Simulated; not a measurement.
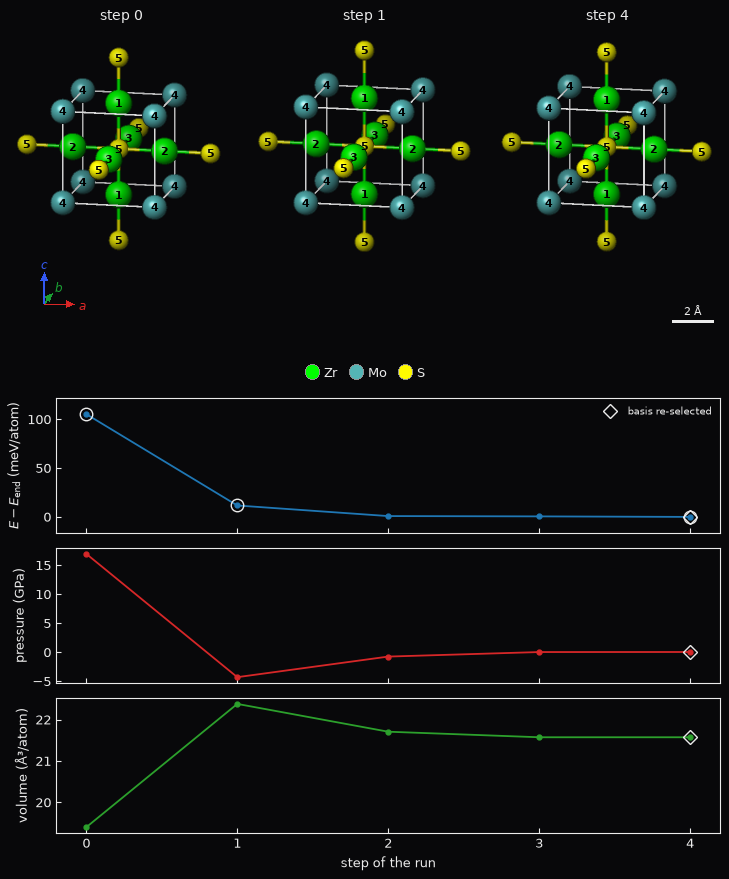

Frames of a relaxation of solid Zr$_{3}$MoS (a generated structure, set up in Pm-3m) (coarse preliminary run), marked on the history of the run. The picture is a ball-and-stick view of the cell of the calculation, seen slightly off an axis.

Computed with an electronic-structure code, DFT PBE, scalar-relativistic, plane waves, PAW.

The input:
```yaml
crystal:
  lattice:
    - [4.59489528, 0.0, 0.0]
    - [0.0, 4.59489528, 0.0]
    - [0.0, 0.0, 4.59489528]
  atoms:
    - { symbol: Zr, position: [0.5, 0.5, 0.0] }
    - { symbol: Zr, position: [0.0, 0.5, 0.5] }
    - { symbol: Zr, position: [0.5, 0.0, 0.5] }
    - { symbol: Mo, position: [0.0, 0.0, 0.0], spin: 1.0 }
    - { symbol: S, position: [0.5, 0.5, 0.5] }
basis:
  ecutwfc: 420
kpoints:
  mp_grid: { grid: [4, 4, 4] }
hamiltonian:
  xc: pbe
scf:
  occupations: { method: gaussian, width: 0.1 }
  lower_state_search: "off"
output:
  forces: true
  stress: true
  eigenvalues: true
  populations: true
magnetization:
  spin_polarized: true
relax:
  adjacent_minimum: "off"
  f_tol: 0.04
  max_steps: 70
  cell: { stress_tol: 0.4 }
```

Launched with:
```bash
dft run input.yaml --threads 1 --pin off --max-ram 2560MiB --backend cpu --events-out ev --progress --plain --runs-dir out
```

> What happens along the run?

No atom moves by more than 0.005 Å relative to the cell. Cell: a = b = c 4.595 → 4.760 Å (+3.6 %). Volume +11.2 %. Near-neighbour distances that change, for instance: Zr1–Zr2 3.249 → 3.366 Å, Zr1–Mo4 3.249 → 3.366 Å, Zr1–S5 2.297 → 2.380 Å. The space group stays Pm-3m (No. 221). After 3 accepted moves (4 points after the start) the energy has fallen by 105 meV per atom. All forces vanish by symmetry, so only the cell relaxes. The pressure goes from 16.96 to 0.05 GPa. At 1 point the geometry stayed and the basis and grid were re-selected for the new cell (energy shift of 0.5 meV per atom at most each time). The program noted that the starting moments weren't kept. The run may lie on a higher electronic state than the lowest, so the end point isn't shown to be the ground-state structure. From step 0 to 1: volume +15.3 %, energy −93.6 meV per atom. From step 1 to 4: volume −3.6 %, energy −11.7 meV per atom.

| step | E − E(0), meV/atom | pressure, GPa | volume, Å³/atom | note |
| --- | --- | --- | --- | --- |
| 0 | 0.00 | 16.96 | 19.402 |  |
| 1 | -93.59 | -4.28 | 22.381 |  |
| 2 | -104.45 | -0.74 | 21.709 |  |
| 3 | -104.77 | 0.05 | 21.575 |  |
| 4 | -105.29 | 0.05 | 21.575 | same geometry, new basis |

The PBE cell relaxation behind this (5 atoms in its input) took 40 s on one thread of Arm Neoverse V1, with a peak memory of 0.41 GiB. The host was shared, so the time is rough. The program was a development build.
